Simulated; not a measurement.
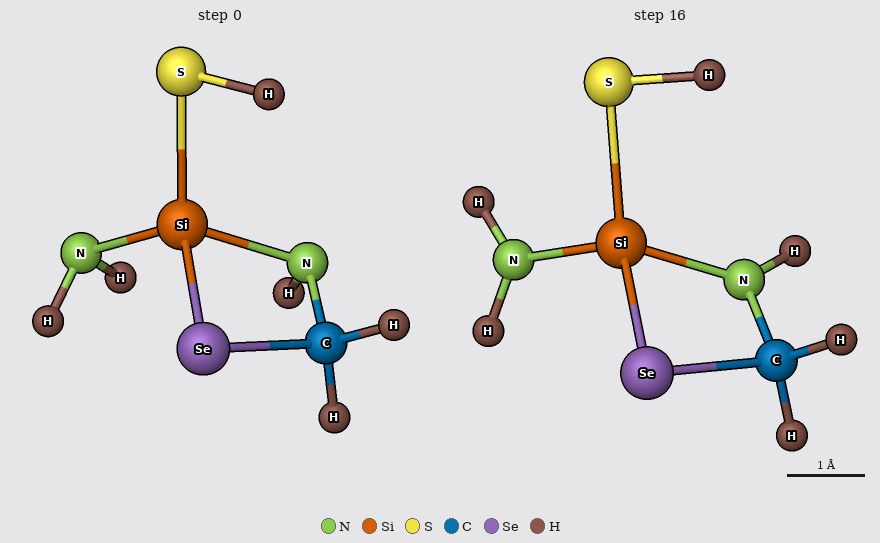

The structure of CH₆N₂SSeSi before (left) and after (right) a relaxation, at one scale.

Style: ball-and-stick. Shown at a tilt.

The run was meant to prepare an end point of a later path (torsion) calculation, from a guessed geometry; whether the relaxed structure still is that end point isn't judged here.

Method: RKS BLYP-D4/def2-SVP.

The input:
```yaml
crystal:
  periodic: [false, false, false]
  atoms:
    - { symbol: "N", position_ang: [-1.6016, -1.1272, 0.8548] }
    - { symbol: Si, position_ang: [-0.5344, 0.2089, 0.3197] }
    - { symbol: S, position_ang: [1.52793, -0.32592, -0.05684] }
    - { symbol: "N", position_ang: [-0.70512, 1.69858, 1.34163] }
    - { symbol: C, position_ang: [-1.31186, 2.52895, 0.38524] }
    - { symbol: Se, position_ang: [-1.47165, 1.43174, -1.28507] }
    - { symbol: H, position_ang: [-2.4149, -1.0852, 0.1658] }
    - { symbol: H, position_ang: [-2.0067, -0.7667, 1.7558] }
    - { symbol: H, position_ang: [1.83251, 1.01097, -0.46226] }
    - { symbol: H, position_ang: [-1.42573, 1.38092, 2.06476] }
    - { symbol: H, position_ang: [-2.31457, 2.85931, 0.68888] }
    - { symbol: H, position_ang: [-0.64944, 3.39783, 0.15247] }
basis:
  gaussian: { orbitals: def2-SVP }
hamiltonian:
  xc: blyp
  dispersion: d4
relax:
  f_tol: 0.015
  max_steps: 40
```

Launched with:
```bash
dft run input.yaml --threads 2 --pin off --max-ram 3072MiB --backend cpu --events-out ev --progress --plain --runs-dir out
```

Describe what moved and what it gained.

Answer. After 16 geometry steps the energy has fallen by 22.0 kcal/mol. The largest force component goes from 2.7 to 0.0077 eV/Å. The atom that moves furthest after the best rigid fit is H8 (1.54 Å). By element the largest moves are H 1.54 Å, S 0.38 Å, Se 0.32 Å, C 0.29 Å, N 0.25 Å, Si 0.24 Å. Some distances before and after: Si2–Se6 2.225 → 2.323 Å, N1–Si2 1.792 → 1.721 Å, Si2–N4 1.815 → 1.746 Å, S3–H9 1.430 → 1.362 Å. Bond angles that change, for instance: Si2–N4–H10 101.6° → 133.4°, Si2–N1–H8 103.3° → 123.7°, Si2–N1–H7 103.4° → 121.6°. Among other motions, torsion angles change about Si2–S3 by about 20°.

Timing: the BLYP-D4/def2-SVP relaxation behind this (12 atoms in its input) needed 56 s (wall time) on 2 threads of AMD EPYC 7B13 (Zen 3), with a peak memory of 0.23 GiB. The host was shared, so the time is rough. The program was a development build.
